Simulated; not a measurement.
# CH7FOSi2: what the fields show

```yaml
atoms:
  - { symbol: O, position_ang: [-1.7909, -0.2478, 1.9672] }
  - { symbol: C, position_ang: [-1.1224, 0.1136, 0.7643] }
  - { symbol: Si, position_ang: [-2.3281, 0.8601, -0.5352] }
  - { symbol: Si, position_ang: [-1.2787, 1.3432, -2.5899] }
  - { symbol: F, position_ang: [-0.5449, -0.0402, -3.1116] }
  - { symbol: H, position_ang: [-2.4204, -0.9591, 1.7466] }
  - { symbol: H, position_ang: [-0.3659, 0.8816, 1.0329] }
  - { symbol: H, position_ang: [-0.5509, -0.7319, 0.3070] }
  - { symbol: H, position_ang: [-2.9723, 2.1108, 0.0049] }
  - { symbol: H, position_ang: [-3.4221, -0.1533, -0.7732] }
  - { symbol: H, position_ang: [-0.2155, 2.3996, -2.4386] }
  - { symbol: H, position_ang: [-2.2522, 1.7877, -3.6488] }
```

Computed with RKS PBE/def2-SVP.

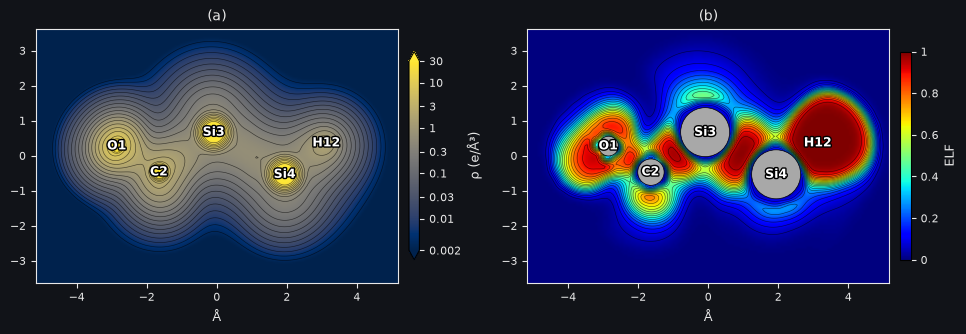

Figure 1. (a) total electron density; (b) ELF on the plane of atoms C2, Si3 and Si4. Grey discs cover the atomic cores in the ELF map.

What does the map show?

Answer. The plane passes through O, C, Si and H nuclei. C–O (1.42 Å): the density is about 2 e/Å³ at the midpoint, with its minimum of 1.7 e/Å³ about 0.5 Å from C; the ELF peaks at about 0.90 between the atoms (a polar covalent bond). C–Si (1.92 Å): ρ at the midpoint is about 0.9 e/Å³; the ELF peaks at about 0.95 between the atoms; a covalent bond. Si–Si (2.36 Å): the density is about 0.63 e/Å³ at the midpoint; the ELF peaks at about 1 between the atoms; a covalent bond. Si–H (1.51 Å): the density is about 0.76 e/Å³ at the midpoint; the ELF climbs to about 1 towards the hydrogen, as it does in any bond to H. The ELF also peaks beside O1, away from the bonds: lone-pair regions.

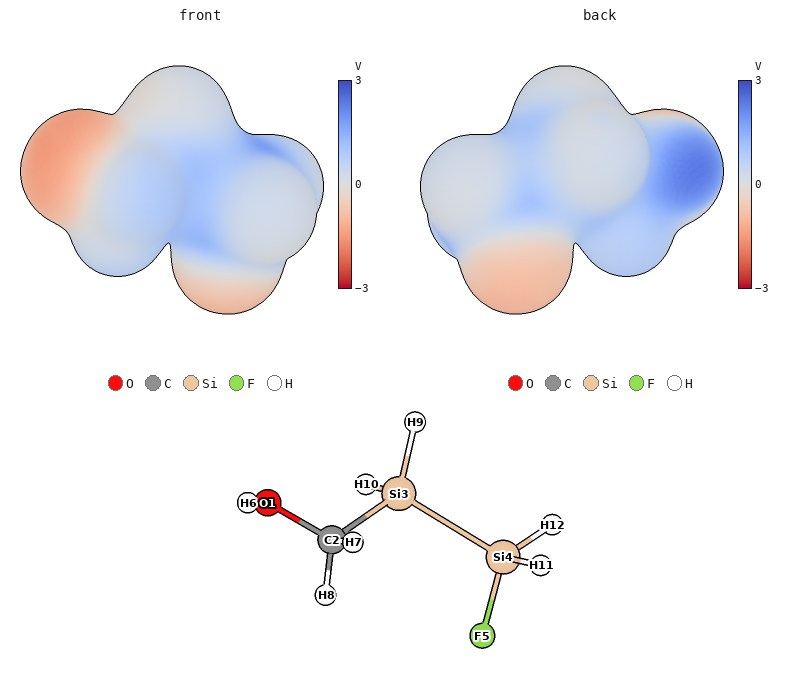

Figure 2. The molecular electrostatic potential painted on the density surface at 0.002 e/bohr³, seen from the front and from behind; the colour scale runs from red (negative) to blue (positive). The bare structure is drawn below in the same view.

Where is the surface potential most negative and most positive?

Answer. The most negative region (about −1.4 V) lies over O1, the most positive (about +2.3 V) over H6. O1 is a likely acceptor of a hydrogen bond.

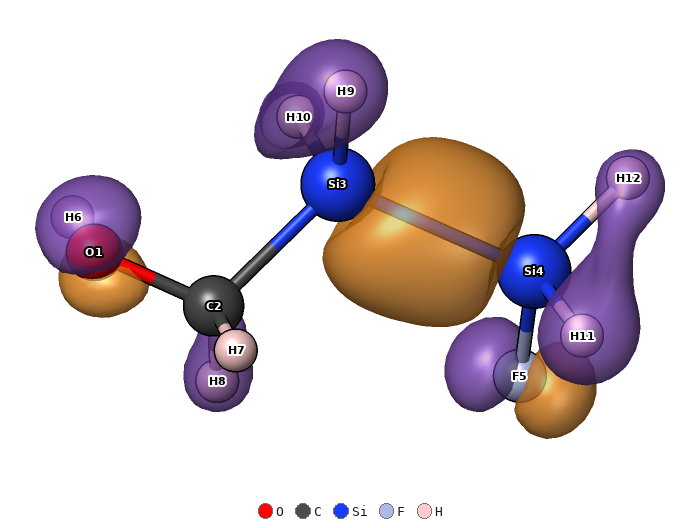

Figure 3. The HOMO−1 at ±0.15 Å⁻³ᐟ² (orange and purple are the two phases), seen at a tilt.

Where does this orbital lie, and at what energy?

Answer. It lies mainly on Si3 (about 30 %), Si4 (about 25 %), F5 (about 10 %), O1 (about 10 %), H9 (about 5 %) and H11 (about 5 %). Its energy is −7.16 eV.

Time and hardware: the PBE/def2-SVP relaxation behind this (12 atoms in its input) needed 34 s of wall time on 2 threads of Arm Neoverse V1, with a peak memory of 0.16 GiB. Launch command: `dft run input.yaml --threads 2 --pin off --max-ram 3072MiB --backend cpu --events-out ev --progress --plain --runs-dir out`. The host was shared, so the time is rough. The program was a development build.
